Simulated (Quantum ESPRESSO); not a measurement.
# Au (Gold): phonons and their coupling to the electrons, part 2 of 3

Aim: phonons of metallic Au (Gold) and how strongly they couple to the electrons.

Quantum ESPRESSO 7.5; DFT LDA, scalar-relativistic, plane waves, GBRV ultrasoft pseudopotentials.

So far. Step 2 (A first look): No gap opens on this mesh, so smearing is kept; the start stands at -2.4 GPa. Step 4 (Ground state): The cell stands at 0.045 GPa, close enough for phonons. The relaxed cell has a = 4.045 Å (conventional setting).

The database entry behind the starting cell differs from later determinations by our own check (0.1 to 0.3 % short, probably kX units), so it need not match the best structure at ambient conditions.

## Step 7: Phonons on a q mesh

Linear response treats each wavevector in the unit cell, with no supercell; the 4×4×4 mesh fixes the range of the force constants to be had. The change of the potential is kept for the electron-phonon matrix elements.

Contents of ph.in:

```
phonons
&inputph
   prefix = 'x'
   outdir = './tmp'
   fildyn = 'x.dyn'
   tr2_ph = 1.0d-18
   alpha_mix(1) = 0.4
   nmix_ph = 8
   ldisp = .true.
   nq1 = 4
   nq2 = 4
   nq3 = 4
   electron_phonon = 'interpolated'
   fildvscf = 'dvscf'
   el_ph_sigma = 0.005
   el_ph_nsigma = 10
/
```

Started as:

```sh
$ OMP_NUM_THREADS=1 mpirun -n 4 ph.x -nk 4 -in ph.in > ph.out
```

Numbers of over 12 decimals in the logs are rounded to 6 here.

Log:

```text
[banners, grids, parts of the stress and lines that vanish by symmetry left out]
[banner, memory and clock lines left out]
Program PHONON v.7.5

     ./tmp/x.save/

     IMPORTANT: XC functional enforced from input :
     Exchange-correlation= PZ
                           (   1   1   0   0   0   0   0)
     Any further DFT definition will be discarded
     Please, verify this is what you really want

     G-vector sticks info

     Check: negative core charge=   -0.000001
     Reading collected, re-writing distributed wavefunctions in ./tmp/

     Dynamical matrices for ( 4, 4, 4)  uniform grid of q-points
     (   8 q-points):
       N         xq(1)         xq(2)         xq(3)
       1   0.000000000   0.000000000   0.000000000
       2   0.176776695   0.176776695  -0.176776695
[...]
Number and degeneracy of irreps per q-point
       N         xq(1)         xq(2)         xq(3)   N irreps
       1   0.000000000   0.000000000   0.000000000       1
        3
       2   0.176776695   0.176776695  -0.176776695       2
        1   2
[...]
1   2
[...]
1   2
[...]
No degeneracy
[...]
No degeneracy
       7  -0.707106781   0.000000000   0.000000000       2
        1   2
       8  -0.707106781   0.353553391   0.000000000       2
        1   2

     Saving dvscf to file. Distribute only q points, not irreducible representations.

     Calculation of q =    0.0000000   0.0000000   0.0000000

     phonons

     bravais-lattice index     =            0
     lattice parameter (alat)  =       5.4047  a.u.
     unit-cell volume          =     111.6351 (a.u.)^3
     number of atoms/cell      =            1
     number of atomic types    =            1
     kinetic-energy cut-off    =      40.0000  Ry
     charge density cut-off    =     240.0000  Ry
     convergence threshold     =      1.0E-18
     beta                      =       0.4000
     number of iterations used =            8
     Exchange-correlation= PZ
                           (   1   1   0   0   0   0   0)

     celldm(1)=    5.40470  celldm(2)=    0.00000  celldm(3)=    0.00000
     celldm(4)=    0.00000  celldm(5)=    0.00000  celldm(6)=    0.00000

     crystal axes: (cart. coord. in units of alat)
               a(1) = (  0.0000  0.7071  0.7071 )
               a(2) = (  0.7071  0.0000  0.7071 )
               a(3) = (  0.7071  0.7071  0.0000 )

     reciprocal axes: (cart. coord. in units 2 pi/alat)
               b(1) = ( -0.7071  0.7071  0.7071 )
               b(2) = (  0.7071 -0.7071  0.7071 )
               b(3) = (  0.7071  0.7071 -0.7071 )

     Atoms inside the unit cell:

     Cartesian axes

     site n.  atom      mass           positions (alat units)
        1  Au    196.9666   tau(    1) = (    0.00000    0.00000    0.00000  )

     Computing dynamical matrix for
                    q = (   0.0000000   0.0000000   0.0000000 )

     49 Sym.Ops. (with q -> -q+G )

     G cutoff =  177.5805  (   6975 G-vectors)     FFT grid: ( 27, 27, 27)
     G cutoff =  118.3870  (   3839 G-vectors)  smooth grid: ( 24, 24, 24)

     number of k points=   145  Marzari-Vanderbilt smearing, width (Ry)=  0.0200

     PseudoPot. # 1 for Au read from file:
     ./pseudo/Au.upf
     Pseudo is Ultrasoft + core correction, Zval = 11.0

     Mode symmetry, O_h (m-3m)  point group:

     Atomic displacements:
     There are    1 irreducible representations

     Representation     1      3 modes -  To be done

     Alpha used in Ewald sum =   2.5000

     Representation #   1 modes #   1   2   3

     Self-consistent Calculation
      iter #   1   av.it.:   6.6
      thresh= 1.000E-02 alpha_mix =  0.400 |ddv_scf|^2 =  1.968E-06
      iter #   2   av.it.:  10.8
      thresh= 1.403E-04 alpha_mix =  0.400 |ddv_scf|^2 =  1.494E-07
[...]
End of self-consistent calculation

     Convergence has been achieved

     Number of q in the star =    1
     List of q in the star:
[...]
Diagonalizing the dynamical matrix

     q = (    0.000000000   0.000000000   0.000000000 )

 **************************************************************************
     freq (    1) =      -0.150549 [THz] =      -5.021763 [cm-1]
     freq (    2) =      -0.150549 [THz] =      -5.021763 [cm-1]
     freq (    3) =      -0.150549 [THz] =      -5.021763 [cm-1]
 **************************************************************************

     Mode symmetry, O_h (m-3m)  point group:

     freq (   1-   3) =         -5.0  [cm-1]   --> T_1u G_15  G_4- I
     Electron-phonon interaction  ...

     [... narrower broadenings left out ...]
     Gaussian Broadening:   0.020 Ry, ngauss=   0
     DOS =  1.852226 states/spin/Ry/Unit Cell at Ef= 15.940512 eV
     lambda(    1)=  0.0000   gamma=    0.00 GHz
     lambda(    2)=  0.0000   gamma=    0.00 GHz
     lambda(    3)=  0.0000   gamma=    0.00 GHz
     [... wider broadenings left out ...]

     Number of q in the star =    1
     List of q in the star:
[...]
Calculation of q =    0.1767767   0.1767767  -0.1767767
     [... set-up and bands at k+q left out ...]

     Mode symmetry, C_3v (3m)   point group:

     Atomic displacements:
     There are    2 irreducible representations

     Representation     1      1 modes -  To be done

[...]
Message from routine init_vloc:
     Interpolation table for Vloc re-allocated

     Alpha used in Ewald sum =   2.5000

     Representation #   1 mode #   1

     Self-consistent Calculation

[...]
[... iterations left out ...]
[...]
End of self-consistent calculation

     Convergence has been achieved

     Representation #   2 modes #   2   3

[...]
[... iterations left out ...]
[...]
Convergence has been achieved

[...]
Diagonalizing the dynamical matrix

     q = (    0.176776695   0.176776695  -0.176776695 )

[...]
freq (    1) =       1.166008 [THz] =      38.893824 [cm-1]
     freq (    2) =       1.166008 [THz] =      38.893824 [cm-1]
     freq (    3) =       3.322744 [THz] =     110.834821 [cm-1]
[...]
Mode symmetry, C_3v (3m)   point group:

     freq (   1-   2) =         38.9  [cm-1]   --> E    L_3
     freq (   3-   3) =        110.8  [cm-1]   --> A_1  L_1
     Electron-phonon interaction  ...

     [... narrower broadenings left out ...]
     Gaussian Broadening:   0.020 Ry, ngauss=   0
     DOS =  1.852226 states/spin/Ry/Unit Cell at Ef= 15.940512 eV
     lambda(    1)=  0.0680   gamma=    0.16 GHz
     lambda(    2)=  0.0666   gamma=    0.16 GHz
     lambda(    3)=  0.0356   gamma=    0.70 GHz
     [... wider broadenings left out ...]

[...]
[... set-up and bands at k+q left out ...]

     Mode symmetry, D_3d (-3m)  point group:

[...]
Representation #   1 mode #   1

[...]
Convergence has been achieved

     Representation #   2 modes #   2   3

[...]
Convergence has been achieved

[...]
q = (   -0.353553391  -0.353553391   0.353553391 )

[...]
freq (    1) =       1.863079 [THz] =      62.145624 [cm-1]
     freq (    2) =       1.863079 [THz] =      62.145624 [cm-1]
     freq (    3) =       4.833959 [THz] =     161.243521 [cm-1]
[...]
Mode symmetry, D_3d (-3m)  point group:

     freq (   1-   2) =         62.1  [cm-1]   --> E_u  L_3'
     freq (   3-   3) =        161.2  [cm-1]   --> A_2u L_2'
[...]
lambda(    1)=  0.0560   gamma=    0.34 GHz
     lambda(    2)=  0.0504   gamma=    0.31 GHz
     lambda(    3)=  0.0195   gamma=    0.81 GHz
[...]
Mode symmetry, C_4v (4mm)  point group:

[...]
Convergence has been achieved

     Representation #   2 modes #   2   3

[...]
Convergence has been achieved

[...]
q = (    0.353553391   0.000000000   0.000000000 )

[...]
freq (    1) =       1.733613 [THz] =      57.827120 [cm-1]
     freq (    2) =       1.733613 [THz] =      57.827120 [cm-1]
     freq (    3) =       3.459860 [THz] =     115.408498 [cm-1]
[...]
Mode symmetry, C_4v (4mm)  point group:

     freq (   1-   2) =         57.8  [cm-1]   --> E    G_5 D_5
     freq (   3-   3) =        115.4  [cm-1]   --> A_1  G_1 D_1
[...]
lambda(    1)=  0.0567   gamma=    0.30 GHz
     lambda(    2)=  0.0564   gamma=    0.30 GHz
     lambda(    3)=  0.0415   gamma=    0.88 GHz
[...]
Mode symmetry, C_s (m)     point group:

[...]
Convergence has been achieved

[...]
Convergence has been achieved

[...]
Convergence has been achieved

[...]
q = (   -0.176776695  -0.530330086   0.530330086 )

[...]
freq (    1) =       2.198370 [THz] =      73.329734 [cm-1]
     freq (    2) =       2.767807 [THz] =      92.324098 [cm-1]
     freq (    3) =       4.348994 [THz] =     145.066820 [cm-1]
[...]
Mode symmetry, C_s (m)     point group:

     freq (   1-   1) =         73.3  [cm-1]   --> A''
     freq (   2-   2) =         92.3  [cm-1]   --> A'
     freq (   3-   3) =        145.1  [cm-1]   --> A'
[...]
lambda(    1)=  0.1131   gamma=    0.97 GHz
     lambda(    2)=  0.0778   gamma=    1.05 GHz
     lambda(    3)=  0.0187   gamma=    0.63 GHz
[...]
Mode symmetry, C_2v (mm2)  point group:

[...]
Convergence has been achieved

[...]
Convergence has been achieved

[...]
Convergence has been achieved

[...]
q = (    0.000000000  -0.353553391   0.353553391 )

[...]
freq (    1) =       1.727620 [THz] =      57.627188 [cm-1]
     freq (    2) =       2.763127 [THz] =      92.167998 [cm-1]
     freq (    3) =       4.061264 [THz] =     135.469199 [cm-1]
[...]
Mode symmetry, C_2v (mm2)  point group:

     freq (   1-   1) =         57.6  [cm-1]   --> B_1  D_3  S_3
     freq (   2-   2) =         92.2  [cm-1]   --> B_2  D_4  S_4
     freq (   3-   3) =        135.5  [cm-1]   --> A_1  D_1  S_1
[...]
lambda(    1)=  0.0532   gamma=    0.28 GHz
     lambda(    2)=  0.0693   gamma=    0.94 GHz
     lambda(    3)=  0.0395   gamma=    1.15 GHz
[...]
Calculation of q =   -0.7071068   0.0000000   0.0000000
     [... set-up and bands at k+q left out ...]

     Mode symmetry, D_4h(4/mmm) point group:

     Atomic displacements:
     There are    2 irreducible representations

[...]
Alpha used in Ewald sum =   2.5000

     Representation #   1 mode #   1

[...]
Convergence has been achieved

     Representation #   2 modes #   2   3

[...]
Convergence has been achieved

[...]
Diagonalizing the dynamical matrix

     q = (   -0.707106781   0.000000000   0.000000000 )

[...]
freq (    1) =       2.666738 [THz] =      88.952809 [cm-1]
     freq (    2) =       2.666738 [THz] =      88.952809 [cm-1]
     freq (    3) =       4.699667 [THz] =     156.764013 [cm-1]
[...]
Mode symmetry, D_4h(4/mmm) point group:

     freq (   1-   2) =         89.0  [cm-1]   --> E_u  X_5' M_5'
     freq (   3-   3) =        156.8  [cm-1]   --> A_2u X_4' M_4'
     Electron-phonon interaction  ...

     [... narrower broadenings left out ...]
     Gaussian Broadening:   0.020 Ry, ngauss=   0
     DOS =  1.852226 states/spin/Ry/Unit Cell at Ef= 15.940512 eV
     lambda(    1)=  0.0734   gamma=    0.92 GHz
     lambda(    2)=  0.0863   gamma=    1.09 GHz
     lambda(    3)=  0.0273   gamma=    1.07 GHz
     [... wider broadenings left out ...]

[...]
Calculation of q =   -0.7071068   0.3535534   0.0000000
     [... set-up and bands at k+q left out ...]

     Mode symmetry, D_2d (-42m) point group:

     Atomic displacements:
     There are    2 irreducible representations

     Representation     1      1 modes -  To be done

     Representation     2      2 modes -  To be done

     Alpha used in Ewald sum =   2.5000

     Representation #   1 mode #   1

     Self-consistent Calculation

[...]
[... iterations left out ...]
[...]
End of self-consistent calculation

     Convergence has been achieved

     Representation #   2 modes #   2   3

     Self-consistent Calculation

      iter #   1   av.it.:   7.3
      thresh= 1.000E-02 alpha_mix =  0.400 |ddv_scf|^2 =  7.119E-05

      [... iterations left out ...]
      iter #  10   av.it.:  10.8
      thresh= 3.495E-10 alpha_mix =  0.400 |ddv_scf|^2 =  4.345E-20

     End of self-consistent calculation

     Convergence has been achieved

     Number of q in the star =    6
     List of q in the star:
[...]
Diagonalizing the dynamical matrix

     q = (   -0.707106781   0.353553391   0.000000000 )

 **************************************************************************
     freq (    1) =       2.664101 [THz] =      88.864829 [cm-1]
     freq (    2) =       3.729679 [THz] =     124.408695 [cm-1]
     freq (    3) =       3.729679 [THz] =     124.408695 [cm-1]
 **************************************************************************

     Mode symmetry, D_2d (-42m) point group:

     freq (   1-   1) =         88.9  [cm-1]   --> B_2  X_3  W_2
     freq (   2-   3) =        124.4  [cm-1]   --> E    X_5  W_3
     Electron-phonon interaction  ...

     [... narrower broadenings left out ...]
     Gaussian Broadening:   0.020 Ry, ngauss=   0
     DOS =  1.852226 states/spin/Ry/Unit Cell at Ef= 15.940512 eV
     lambda(    1)=  0.1009   gamma=    1.27 GHz
     lambda(    2)=  0.0424   gamma=    1.04 GHz
     lambda(    3)=  0.0436   gamma=    1.07 GHz
     [... wider broadenings left out ...]

     Number of q in the star =    6
     List of q in the star:
[...]
5   0.353553391  -0.000000000  -0.707106781
          6  -0.353553391   0.000000000   0.707106781


[key lines of the parts left out:]
the Fermi energy is    15.9053 ev
```

Run time: 22 min. Hardware: 4 MPI ranks of Arm Neoverse V1, shared host.

Read from the output:

```yaml
largest_acoustic_frequency_at_the_zone_centre_before_the_sum_rule: -5.02 cm⁻¹
lowest_mode_on_the_q_mesh_acoustic_ones_at_the_zone_centre_apart: 38.89 cm⁻¹
```

Frequencies (cm⁻¹) at each irreducible wavevector; negative means imaginary. Frequencies by wavevector:

```
  q (fractions)  star  mode 1  mode 2  mode 3
          0 0 0     1   -5.02   -5.02   -5.02
       0 0 0.25     8   38.89   38.89   110.8
       0 0 -0.5     4   62.15   62.15   161.2
    0 0.25 0.25     6   57.83   57.83   115.4
    0 0.25 -0.5    24   73.33   92.32   145.1
   0 0.25 -0.25    12   57.63   92.17   135.5
    0 -0.5 -0.5     3   88.95   88.95   156.8
0.25 -0.5 -0.25     6   88.86   124.4   124.4
```

Couplings of single modes at a Gaussian broadening of 0.02 Ry, as ph.x prints them; it sets λ to zero for modes under 20 cm⁻¹. Mode couplings:

```
  q (fractions)  mode  frequency (cm⁻¹)       λ  linewidth γ (GHz)
       0 0 0.25     1             38.89   0.068               0.16
       0 0 0.25     2             38.89  0.0666               0.16
       0 0 0.25     3             110.8  0.0356                0.7
       0 0 -0.5     1             62.15   0.056               0.34
       0 0 -0.5     2             62.15  0.0504               0.31
       0 0 -0.5     3             161.2  0.0195               0.81
    0 0.25 0.25     1             57.83  0.0567                0.3
    0 0.25 0.25     2             57.83  0.0564                0.3
    0 0.25 0.25     3             115.4  0.0415               0.88
    0 0.25 -0.5     1             73.33  0.1131               0.97
    0 0.25 -0.5     2             92.32  0.0778               1.05
    0 0.25 -0.5     3             145.1  0.0187               0.63
   0 0.25 -0.25     1             57.63  0.0532               0.28
   0 0.25 -0.25     2             92.17  0.0693               0.94
   0 0.25 -0.25     3             135.5  0.0395               1.15
    0 -0.5 -0.5     1             88.95  0.0734               0.92
    0 -0.5 -0.5     2             88.95  0.0863               1.09
    0 -0.5 -0.5     3             156.8  0.0273               1.07
0.25 -0.5 -0.25     1             88.86  0.1009               1.27
0.25 -0.5 -0.25     2             124.4  0.0424               1.04
0.25 -0.5 -0.25     3             124.4  0.0436               1.07
```

The acoustic modes at Γ come out as far as 5.0 cm⁻¹ from zero, where they should vanish, a small numerical error.

## Step 8: Fourier transform to real space

The dynamical matrices of the mesh are Fourier-transformed to force constants in real space.

Contents of q2r.in:

```
&input
   fildyn = 'x.dyn'
   zasr = 'crystal'
   flfrc = 'x.fc'
   la2F = .true.
/
```

Started as:

```sh
$ q2r.x < q2r.in > q2r.out
```

Log:

```text
[banners, grids, parts of the stress and lines that vanish by symmetry left out]
[banner, memory and clock lines left out]
Program Q2R v.7.5

  reading grid info from file x.dyn0

  reading force constants from file x.dyn1
  Dielectric Tensor not found
  nqs=            1
 q=   0.00000000  0.00000000  0.00000000
  reading force constants from file x.dyn2
  nqs=            8
 q=   0.17677670  0.17677670 -0.17677670
[...]
reading force constants from file x.dyn7
  nqs=            3
[...]
reading force constants from file x.dyn8
  nqs=            6
[...]
q=   0.35355339 -0.00000000 -0.70710678
 q=  -0.35355339  0.00000000  0.70710678

      q-space grid ok, #points =   64

      fft-check success (sum of imaginary terms < 10^-12)

   Preparing gamma for a2F

 Broadening =      0.005
      q-space grid ok, #points =   64

      fft-check success (sum of imaginary terms < 10^-12)

 Broadening =      0.010
[...]
Broadening =      0.045
      q-space grid ok, #points =   64

      fft-check success (sum of imaginary terms < 10^-12)

 Broadening =      0.050
      q-space grid ok, #points =   64

      fft-check success (sum of imaginary terms < 10^-12)
```

Wall time 0.48 s (1 thread).

## Step 9: Dispersion

From the force constants any wavevector is cheap; points of the mesh come back as solved, but for the sum rule and, in polar crystals, the LO-TO term at Γ; the rest is interpolation.

Contents of matdyn.in:

```
&input
   asr = 'crystal'
   flfrc = 'x.fc'
   flfrq = 'x.freq'
   flvec = 'x.modes'
   q_in_band_form = .true.
   q_in_cryst_coord = .true.
/
8
  0.0000000   0.0000000   0.0000000  12  ! GAMMA
  0.5000000  -0.0000000   0.5000000  12  ! X
  0.6250000   0.2500000   0.6250000   1  ! U
  0.3750000   0.3750000   0.7500000  12  ! K
  0.0000000   0.0000000   0.0000000  12  ! GAMMA
  0.5000000   0.5000000   0.5000000  12  ! L
  0.5000000   0.2500000   0.7500000  12  ! W
  0.5000000  -0.0000000   0.5000000   1  ! X
```

Started as:

```sh
$ matdyn.x -in matdyn.in > matdyn.out
```

Log:

```text
[banner, memory and clock lines left out]
Program MATDYN v.7.5

 mass for atomic type   1 not given; uses mass from file x.fc
 Norm of the difference between old and new effective charges:    0.000000

 Norm of the difference between old and new force-constants:   8.13956e-05

     Message from routine matdyn:
     Z* not found in file x.fc, TO-LO splitting at q=0 will be absent!
     Message from routine matdyn:
     Z* not found in file x.fc, TO-LO splitting at q=0 will be absent!

Note: The following floating-point exceptions are signalling: IEEE_UNDERFLOW_FLAG
```

Run time: 0.46 s. Hardware: 1 thread.

Numbers from this step:

```
lowest frequency on the path      : 0 cm⁻¹
mean frequency                    : 93.8 cm⁻¹
Debye temperature (second moment) : 186 K
logarithmic mean frequency        : 86.3 cm⁻¹
```

Matdyn.x, sum rule crystal. Phonon branches along the path, in cm⁻¹:

```
    point  branch 1  branch 2  branch 3
        Γ         0         0         0
        X        89        89       157
        U        79       114       138
jump to K        79       114       138
        Γ         0         0         0
        L        62        62       161
        W        89       124       124
        X        89        89       157
```

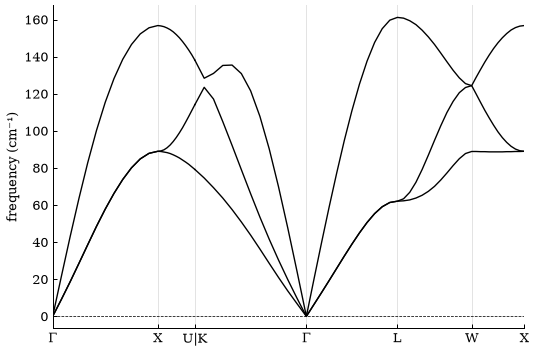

Phonon branches along the path.

Lowest modes at the softest wavevector of the mesh; phase exp(i q.(R + tau)). Modes at q = (0.000, 0.250, 0.000):

```
mode  frequency (cm⁻¹)
   1              38.9
   2              38.9
   3             110.8
```

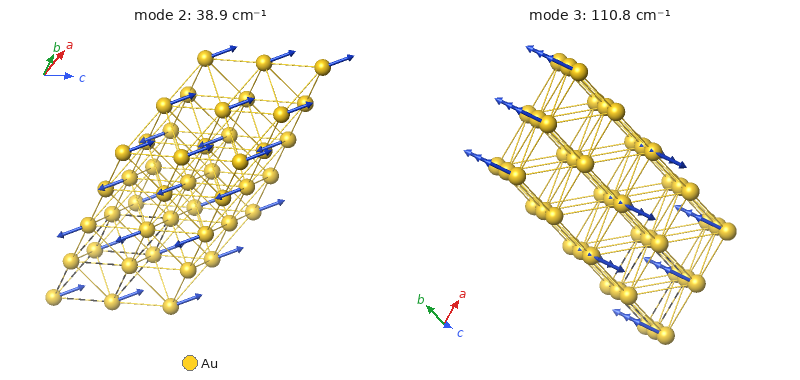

Displacement patterns of modes 2 and 3 at q = (0.000, 0.250, 0.000); arrows are exaggerated. 2×4×2 cells are drawn. The axes are those of the cell as run, not the conventional ones. Some periodic images of atoms are drawn too.

Force constants by pair (phonopy on the run's constants); pairs near half the supercell's span include their periodic images. Pair force constants, by row:

```
atom  neighbour  distance (Å)  third of the trace (eV/Å²)  along the pair's line (eV/Å²)
 Au1     itself             0                        7.29                              –
 Au1         Au          2.86                     -0.5909                         -2.464
 Au1         Au         4.045                     -0.0628                        -0.2764
 Au1         Au         4.954                     -0.0102                        -0.0313
 Au1         Au          5.72                      0.0668                         0.1969
 Au1         Au         6.395                      0.0017                         0.0014
 Au1         Au         7.006                     -0.0182                        -0.0182
```

Harmonic mean-square displacement, third of the trace. Mean-square displacements:

```
T (K)  Au1 U_eq (Å²)
    0         0.0011
  100         0.0029
  300        0.00818
  600        0.01627
```

Mode patterns, pair constants, displacements and means over the zone were worked out by phonopy from the force constants of q2r.x.

All branches are real along the path.

[end of part 2 of 3]

[Host names and launcher messages were left out of these logs when they were recorded.]

[Logs are printed without paths, hosts, clocks, repeated set-up lines and the standing remarks that a program may print on its own settings, such as how far it seeks lower states.]

[Hosts, paths, dates, database ids (printed as entryN), source tags and the programs' standing remarks are cut or masked in the printed files.]
